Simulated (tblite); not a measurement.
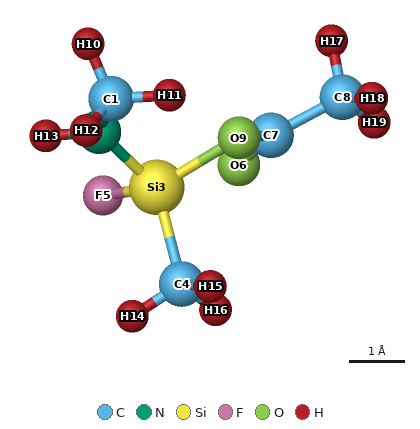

The starting structure (ball-and-stick view, seen at a tilt; atoms are numbered from 1 in the order of the input).

# Run report: C4H10FNO2Si, saddle-point search

System: C4H10FNO2Si, SMILES CN[Si@@](C)(F)OC(C)=O.
Method: GFN2-xTB saddle search (eigenvector following) and harmonic vibrations, gas phase (tblite 0.8.0).

### Input file
```
{"job": {"xc": "GFN2-xTB", "basis": "xTB", "kind": "saddle"}, "charge": 0, "multiplicity": 1}
C     -1.731605     1.965200     0.128397
N     -1.510693     0.900393    -0.823524
Si    -0.606508    -0.534504    -0.610432
C     -1.100673    -1.984348     0.498316
F     -0.831702    -1.079228    -2.136570
O      1.459025    -1.021287    -0.991618
C      1.679933    -0.223273    -0.079208
C      3.046274     0.151431     0.382466
O      0.652366     0.306138     0.462743
H     -1.715589     2.929409    -0.383175
H     -0.937968     1.943943     0.868513
H     -2.692364     1.853657     0.639135
H     -2.211381     0.880032    -1.548086
H     -2.082254    -2.341440     0.206263
H     -1.145853    -1.695989     1.543438
H     -0.410463    -2.817924     0.408570
H      3.388629     0.988895    -0.224814
H      3.022827     0.460701     1.423253
H      3.728000    -0.681805     0.236334
```

The first line tells a small driver script what to run in tblite; the rest is the geometry in Å.

Launch command:
```bash
OMP_NUM_THREADS=1 python <driver script> task.json out
```

### The program's output
```
step      E/eV     max force
  0    -851.52318   0.0566
  1    -851.52300   0.0846
  2    -851.52243   0.0883
  3    -851.52252   0.0718
  4    -851.52203   0.1019
  5    -851.52172   0.1495
  6    -851.52356   0.0182
  7    -851.52361   0.0090
  8    -851.52365   0.0114
  9    -851.52364   0.0495
 10    -851.52369   0.0205
 11    -851.52377   0.0218
 12    -851.52379   0.0046
 13    -851.52380   0.0168
 14    -851.52381   0.0045
lowest wavenumbers (cm-1): -208.1 41.3 62.2 78.5 91.1 114.8
```

### Trajectory as extended XYZ (Å, eV, eV/Å), 6 of the 12 frames kept, from step=0 to step=14
```
19
Properties=species:S:1:pos:R:3:forces:R:3 step=0 energy=-851.52318
C    -1.7316    1.9652    0.1284   -0.0100   0.0090   0.0010
N    -1.5107    0.9004   -0.8235   -0.0120   0.0090   0.0000
Si   -0.6065   -0.5345   -0.6104   -0.0080   0.0110   0.0120
C    -1.1007   -1.9843    0.4983   -0.0060   0.0020   0.0070
F    -0.8317   -1.0792   -2.1366    0.0220   0.0120   0.0110
O     1.4590   -1.0213   -0.9916    0.0430  -0.0350  -0.0050
C     1.6799   -0.2233   -0.0792    0.0130  -0.0190  -0.0210
C     3.0463    0.1514    0.3825    0.0020   0.0000   0.0030
O     0.6524    0.3061    0.4627   -0.0120  -0.0190  -0.0520
H    -1.7156    2.9294   -0.3832   -0.0150   0.0120   0.0060
H    -0.9380    1.9439    0.8685   -0.0060   0.0060  -0.0040
H    -2.6924    1.8537    0.6391   -0.0070   0.0070   0.0070
H    -2.2114    0.8800   -1.5481   -0.0110   0.0090  -0.0020
H    -2.0823   -2.3414    0.2063   -0.0020  -0.0130   0.0110
H    -1.1459   -1.6960    1.5434   -0.0050  -0.0090   0.0110
H    -0.4105   -2.8179    0.4086    0.0050   0.0130  -0.0050
H     3.3886    0.9889   -0.2248    0.0100   0.0030   0.0100
H     3.0228    0.4607    1.4233   -0.0060  -0.0030   0.0050
H     3.7280   -0.6818    0.2363    0.0060   0.0040   0.0040
19
Properties=species:S:1:pos:R:3:forces:R:3 step=2 energy=-851.52243
C    -1.7812    1.9541    0.1299   -0.0220   0.0220   0.0000
N    -1.5145    0.9177   -0.8439   -0.0200   0.0360   0.0200
Si   -0.5904   -0.5081   -0.6390   -0.0100  -0.0080   0.0070
C    -1.0658   -1.9376    0.5063   -0.0030  -0.0360   0.0210
F    -0.8331   -1.0582   -2.1605    0.0060   0.0020   0.0030
O     1.4272   -1.0112   -0.9928    0.0160   0.0180   0.0200
C     1.6817   -0.2125   -0.0836    0.0000   0.0070   0.0010
C     3.0627    0.0933    0.3874   -0.0610  -0.0210  -0.0380
O     0.6753    0.3618    0.4430    0.0460  -0.0270  -0.0270
H    -1.8481    2.9262   -0.3679    0.0050  -0.0800   0.0370
H    -0.9647    1.9770    0.8463   -0.0370   0.0080  -0.0180
H    -2.7190    1.7704    0.6683    0.0710   0.0180  -0.0390
H    -2.2140    0.8871   -1.5696    0.0000   0.0000   0.0000
H    -2.0211   -2.3505    0.1959    0.0420   0.0140   0.0240
H    -1.1608   -1.6107    1.5384   -0.0020  -0.0240  -0.0460
H    -0.3353   -2.7432    0.4745   -0.0470   0.0510   0.0020
H     3.4446    0.9321   -0.1909    0.0090   0.0370  -0.0310
H     3.0463    0.3744    1.4343   -0.0090   0.0180   0.0780
H     3.7101   -0.7622    0.2238    0.0170  -0.0350  -0.0130
19
Properties=species:S:1:pos:R:3:forces:R:3 step=5 energy=-851.52172
C    -1.7424    1.9670    0.1144    0.0150  -0.0240  -0.0090
N    -1.5083    0.9032   -0.8363    0.0100  -0.0130   0.0000
Si   -0.6002   -0.5310   -0.6212   -0.0080   0.0030  -0.0030
C    -1.0862   -1.9672    0.5109    0.0090   0.0560  -0.0490
F    -0.8452   -1.0885   -2.1403    0.0010   0.0010   0.0020
O     1.4300   -1.0041   -0.9951    0.0030   0.0040   0.0050
C     1.6741   -0.2141   -0.0767    0.0170   0.0030   0.0020
C     3.0499    0.1247    0.3852    0.0750   0.0300   0.0010
O     0.6606    0.3283    0.4694    0.0090   0.0000  -0.0010
H    -1.7729    2.9259   -0.4030   -0.0070   0.0490  -0.0240
H    -0.9315    1.9796    0.8346    0.0200  -0.0080   0.0140
H    -2.6847    1.8286    0.6502   -0.0410  -0.0110   0.0170
H    -2.2087    0.8762   -1.5613   -0.0010   0.0020   0.0030
H    -2.0518   -2.3532    0.2109   -0.0760  -0.0250  -0.0280
H    -1.1574   -1.6633    1.5473    0.0000   0.0410   0.0870
H    -0.3781   -2.7845    0.4501    0.0720  -0.0650  -0.0110
H     3.3687    1.0353   -0.1309   -0.0330  -0.1250   0.0750
H     3.0456    0.3191    1.4577    0.0110  -0.0220  -0.1140
H     3.7385   -0.6821    0.1340   -0.0770   0.1040   0.0340
19
Properties=species:S:1:pos:R:3:forces:R:3 step=8 energy=-851.52365
C    -1.7645    1.9602    0.1159   -0.0010   0.0020   0.0000
N    -1.5099    0.9109   -0.8458   -0.0010   0.0010   0.0000
Si   -0.5953   -0.5193   -0.6314    0.0010   0.0000   0.0000
C    -1.0740   -1.9444    0.5177    0.0000  -0.0060   0.0040
F    -0.8427   -1.0801   -2.1483    0.0000   0.0000   0.0000
O     1.4268   -1.0082   -0.9969    0.0000   0.0000   0.0000
C     1.6788   -0.2141   -0.0838    0.0000   0.0000   0.0000
C     3.0573    0.1018    0.3844    0.0030   0.0010   0.0020
O     0.6713    0.3480    0.4521   -0.0010   0.0010   0.0000
H    -1.8115    2.9259   -0.3908    0.0000  -0.0030   0.0010
H    -0.9545    1.9774    0.8381    0.0000   0.0010   0.0000
H    -2.7068    1.7984    0.6484    0.0010   0.0000  -0.0010
H    -2.2082    0.8815   -1.5726    0.0000   0.0000  -0.0010
H    -2.0282   -2.3574    0.2084    0.0070   0.0020   0.0030
H    -1.1698   -1.6167    1.5482    0.0000  -0.0030  -0.0080
H    -0.3450   -2.7491    0.4878   -0.0080   0.0080   0.0010
H     3.3835    1.0197   -0.1036   -0.0010  -0.0030   0.0030
H     3.0561    0.2667    1.4587    0.0000  -0.0020  -0.0050
H     3.7366   -0.7014    0.1135   -0.0010   0.0030   0.0000
19
Properties=species:S:1:pos:R:3:forces:R:3 step=11 energy=-851.52377
C    -1.7621    1.9621    0.1099    0.0000   0.0000   0.0000
N    -1.5092    0.9096   -0.8488    0.0000   0.0000   0.0000
Si   -0.5961   -0.5209   -0.6302    0.0000   0.0000   0.0000
C    -1.0753   -1.9408    0.5249   -0.0010  -0.0020   0.0020
F    -0.8459   -1.0870   -2.1449    0.0000   0.0000   0.0000
O     1.4255   -1.0114   -0.9974    0.0000   0.0000   0.0000
C     1.6789   -0.2158   -0.0860    0.0010   0.0000   0.0000
C     3.0577    0.0990    0.3819    0.0120   0.0070   0.0040
O     0.6721    0.3480    0.4498    0.0000   0.0000   0.0000
H    -1.8094    2.9261   -0.3999    0.0000   0.0000   0.0000
H    -0.9512    1.9814    0.8311    0.0000   0.0000   0.0000
H    -2.7038    1.8024    0.6441    0.0000   0.0000   0.0000
H    -2.2081    0.8785   -1.5751    0.0000   0.0000   0.0000
H    -2.0197   -2.3682    0.2054    0.0040   0.0010   0.0020
H    -1.1909   -1.6039    1.5502    0.0010  -0.0020  -0.0040
H    -0.3367   -2.7369    0.5149   -0.0030   0.0030   0.0000
H     3.3571    1.0553   -0.0471   -0.0040  -0.0190   0.0100
H     3.0679    0.1940    1.4652    0.0020  -0.0020  -0.0200
H     3.7491   -0.6715    0.0520   -0.0100   0.0140   0.0060
19
Properties=species:S:1:pos:R:3:forces:R:3 step=14 energy=-851.52381
C    -1.7618    1.9631    0.1048    0.0000   0.0000   0.0000
N    -1.5092    0.9080   -0.8511    0.0000   0.0000   0.0000
Si   -0.5961   -0.5220   -0.6293    0.0000   0.0000   0.0000
C    -1.0748   -1.9406    0.5277   -0.0010  -0.0020   0.0020
F    -0.8460   -1.0914   -2.1427    0.0000   0.0000   0.0000
O     1.4257   -1.0124   -0.9957    0.0000   0.0000   0.0000
C     1.6788   -0.2154   -0.0855    0.0000   0.0000   0.0000
C     3.0573    0.0997    0.3832    0.0010   0.0010   0.0000
O     0.6718    0.3491    0.4492    0.0000   0.0000   0.0000
H    -1.8085    2.9258   -0.4075    0.0000   0.0000   0.0000
H    -0.9511    1.9838    0.8261    0.0000   0.0000   0.0000
H    -2.7036    1.8053    0.6391    0.0000   0.0000   0.0000
H    -2.2081    0.8752   -1.5773    0.0000   0.0000   0.0000
H    -2.0300   -2.3540    0.2223    0.0030   0.0010   0.0010
H    -1.1685   -1.6076    1.5566    0.0000  -0.0020  -0.0040
H    -0.3470   -2.7462    0.5007   -0.0030   0.0030   0.0010
H     3.3450    1.0707   -0.0179    0.0000  -0.0020   0.0010
H     3.0724    0.1631    1.4684    0.0000   0.0000  -0.0020
H     3.7538   -0.6544    0.0288   -0.0010   0.0010   0.0000
```

### Key numbers

| quantity | value |
| --- | --- |
| outcome | converged |
| total energy | −851.5238 eV |
| point group | C1 |
| hardware | 1 CPU thread, shared host |
| wall time | 6.6 s |
| peak memory | 0.2 GiB |

Hardware used: one thread of Arm Neoverse V1. The machine was shared with other jobs.
